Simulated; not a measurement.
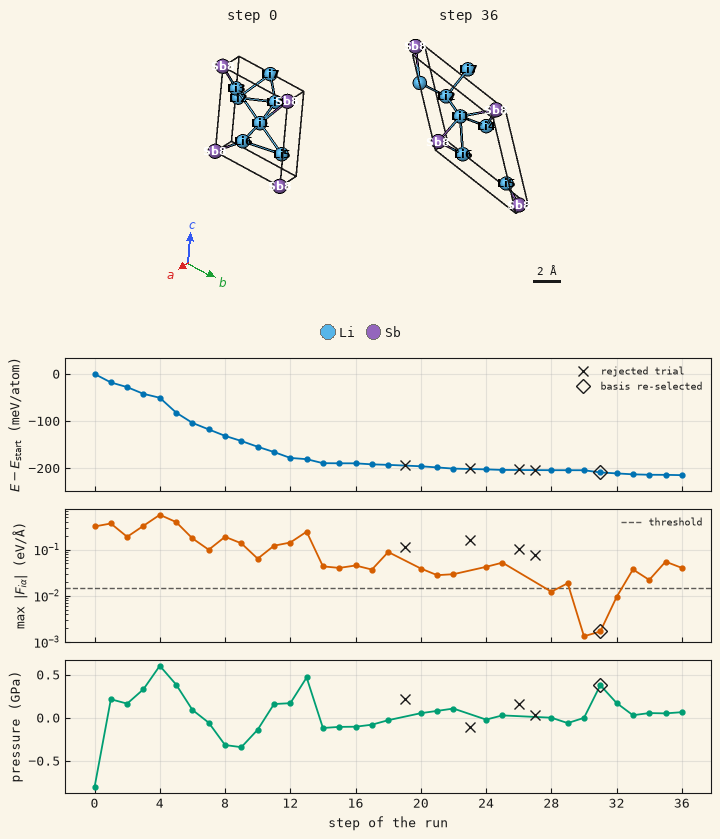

First and last geometry of a relaxation of crystalline Li₇Sb (a generated structure, set up in P1) (coarse preliminary run), with the history of the run. A ball-and-stick model of the cell of the calculation, reduced to other axes, seen slightly off an axis. Lengths and directions refer to the drawn axes.

The calculation used an electronic-structure code, DFT PBE, scalar-relativistic, plane waves, PAW. (plane-wave cutoff 420 eV; k-point mesh 4 × 4 × 4; occupations gaussian; smearing width 0.1 eV; no spin polarisation; cell and atoms relaxed; force threshold 0.015 eV/Å; at most 120 steps)

What do the curves and the structures tell?

The run was cut off at its time limit before the relaxation converged, so the last structure is only a point on the way. After 31 accepted moves (36 points after the start) the energy has fallen by 215 meV per atom. The largest force component goes from 0.32 to 0.04 eV/Å. Pressure: −0.81 GPa at the start and 0.07 GPa at the end. The line search rejected the trial steps at points 19, 23, 26, 27 of the run. At 1 point the geometry stayed and the basis and grid were re-selected for the new cell (energy shift of 4.7 meV per atom at most each time). The largest move relative to the cell is that of Li1, 1.57 Å along [3 −1 2]. By element the largest moves are Li 1.57 Å, Sb 0.75 Å. The drawn cell changes as follows: a 5.613 → 4.448 Å (−20.8 %), b 5.640 → 7.854 Å (+39.3 %), c 6.728 → 7.634 Å (+13.5 %), α 113.8° → 141.3°, β 113.2° → 106.8°, γ 92.4° → 90.1°; the volume changes by −15.2 %. Near-neighbour distances that change, for instance: Li3–Li7 6.512 → 3.108 Å, Li3–Li6 6.257 → 2.933 Å, Li1–Li5 2.962 → 6.221 Å, Li1–Sb8 5.219 → 3.037 Å. Bond angles that change, for instance: Li4–Li1–Li6 173.2° → 67.1°, Li1–Li6–Sb8 156.2° → 62.4°, Li2–Li3–Li7 145.7° → 63.6°. The space group stays P1 (No. 1). The run took 9.7 min on 1 thread of Arm Neoverse V1, on a shared host, peak memory 0.44 GiB.
